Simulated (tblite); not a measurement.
**C4H7B (charge +1): frequency calculation**

C4H7B, charge +1, multiplicity 2, SMILES B[C+](C)[C]=C, computed with GFN2-xTB harmonic vibrations, gas phase (tblite 0.8.0).

It belongs to a series of runs on one base structure; here: electron removed.

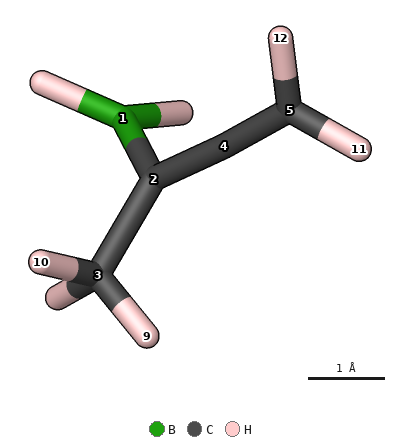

Figure 1. The input geometry (stick view, seen at a tilt; atoms are numbered from 1 in the order of the input).

Input:
```
{"job": {"kind": "ir", "xc": "GFN2-xTB", "basis": "xTB"}, "charge": 1, "multiplicity": 2}
B     -0.398921     1.636754     0.593191
C     -0.217327     0.175529     0.128152
C     -1.420445    -0.685718     0.320885
C      0.924158    -0.284445    -0.372496
C      2.063454    -0.689677    -0.807222
H     -0.431441     2.464828    -0.229676
H     -0.555618     1.897364     1.717194
H     -2.312551    -0.091896     0.507790
H     -1.579026    -1.352660    -0.524968
H     -1.240010    -1.305053     1.206515
H      2.191526    -1.116836    -1.796045
H      2.977399    -0.648874    -0.225217
```

The first line tells a small driver script what to run in tblite; the rest is the geometry in Å.

Hardware: 1 CPU thread, shared host.

Run as:
```bash
OMP_NUM_THREADS=1 python <driver script> task.json out
```

What the program printed:
```
mode    cm-1     km/mol
  1      73.0      1.59
  2     127.5      3.42
  3     179.5     11.81
  4     209.3      6.05
  5     231.2      9.36
  6     377.8      4.11
  7     456.1      7.88
  8     479.5      6.74
  9     714.7     12.34
 10     742.8     56.39
 11     761.8     44.73
 12     796.6     49.49
 13     843.9     45.71
 14     944.7     41.71
 15     970.0      3.92
 16    1039.1     13.46
 17    1109.9     52.23
 18    1186.0     94.30
 19    1305.8     67.81
 20    1340.4     35.14
 21    1364.4     37.17
 22    1427.6     13.03
 23    1831.8     76.49
 24    2633.5      7.98
 25    2702.1      0.15
 26    2937.0     36.17
 27    2997.1     66.58
 28    3011.1    141.64
 29    3030.8     11.55
 30    3045.7      3.97
```

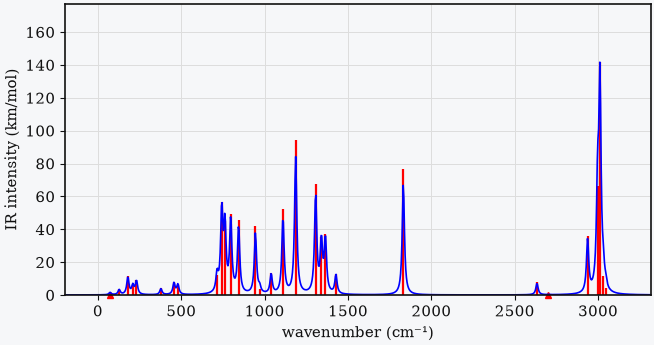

Figure 2. Harmonic infrared spectrum, unscaled: sticks (degenerate modes added up, dark ones marked on the axis) with a Lorentzian envelope of 16 cm⁻¹ full width, scaled to the tallest stick. 30 modes from 73 to 3046 cm⁻¹, none imaginary. The strongest line is at 3011 cm⁻¹ (142 km/mol).

Key numbers:

| quantity | value |
| --- | --- |
| outcome | converged |
| total energy | −348.2652 eV |
| zero-point energy | 55.5690 kcal/mol |
| peak memory | 0.18 GiB |

Time and hardware: the GFN2-xTB harmonic vibrations run behind this (12 atoms in its input) needed 0.19 s (wall time) on one thread of Arm Neoverse V1. The machine was shared with other jobs, which can slow a run.
